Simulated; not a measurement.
System: Au(111).

The structure is that after relaxation.

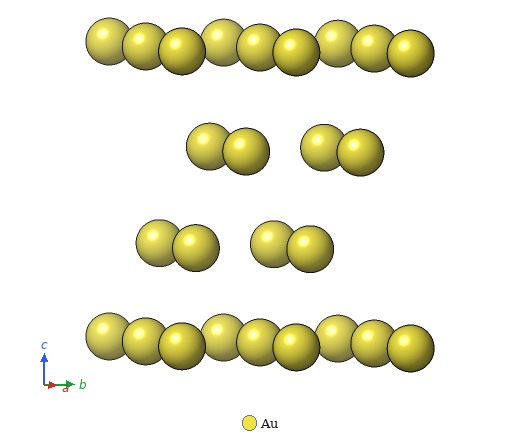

The structure (gold yellow). 2×2×1 cells are drawn. Some periodic images of atoms are drawn too.

The cell holds 4 atoms: 4 Au. Cell: a = 2.885 Å, b = 2.885 Å, c = 25.067 Å, α = 90.0°, β = 90.0°, γ = 60.0°. Vacuum lies along c.

```
Au
1.0
     2.88500    0.00000    0.00000
     1.44250    2.49848    0.00000
     0.00000    0.00000   25.06677
Au
4
Cartesian
  0.0000 0.0000 9.0000
  1.4425 0.8328 11.3556
  2.8850 1.6657 13.7926
  0.0000 0.0000 16.2921
```

Level of theory: plane-wave DFT, PBE, built-in PAW. Settings: cutoff 420 eV, 12×12×1 k-mesh, smearing width 0.1 eV, metal Au, face 111, adsorbate Na, site fcc, 4 layers, coverage 0, PAW set soft 2. Values taken over the cell's volume include its vacuum.

Running mean over 2.356 Å of the planar mean; the ramp of the sawtooth is left out.

Predict the electron's electrostatic potential energy less the Fermi level against z.

In the vacuum the potential turns flat, and its height over the Fermi level, 5.16 eV, is the work function of the face beside that plateau.

Electron's electrostatic potential energy less the Fermi level against z:

| z (Å) | electron's electrostatic potential energy less the Fermi level (eV) |
| --- | --- |
| 4 | 5.09 |
| 5 | 5.09 |
| 6 | 5.03 |
| 7 | 4.02 |
| 8 | -3.47 |
| 9 | -8.30 |
| 10 | -8.66 |
| 11 | -8.73 |
| 12 | -8.28 |
| 13 | -8.13 |
| 14 | -8.47 |
| 15 | -7.31 |
| 16 | -8.13 |
| 17 | -5.77 |
| 18 | 2.69 |
| 19 | 5.02 |
| 20 | 5.15 |
| 21 | 5.16 |
| 22 | 5.16 |

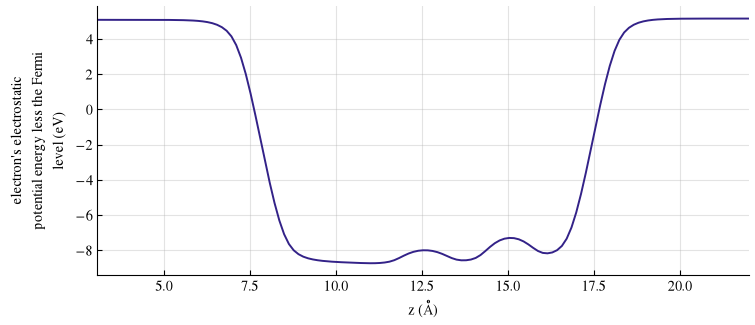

Electron's electrostatic potential energy less the Fermi level against z.

Wall times in the study that this comes from, which may hold more runs than are used here (PBE, cutoff 420 eV), all on 4 threads of Arm Neoverse V1, shared host:

| run | formula | atoms | k-mesh | wall time |
| --- | --- | --- | --- | --- |
| relaxation of atoms | Au | 4 | 12×12×1 | 18 s |
| relaxation of atoms | NaAu36 | 37 | 4×4×1 | 15 min |
| relaxation of atoms and DOS | NaAu16 | 17 | 6×6×1 | 2.7 min |

[Logs are printed without paths, hosts, clocks, repeated set-up lines and the standing remarks that a program may print on its own settings, such as how far it seeks lower states.]

[Hosts, paths, dates, database ids (printed as entryN), source tags and the programs' standing remarks are cut or masked in the printed files.]

[Maps of the electrostatic potential energy from the program leave out the sawtooth potential of an applied field or a dipole correction, so their vacuum need not be flat; planar profiles and work functions include it.]
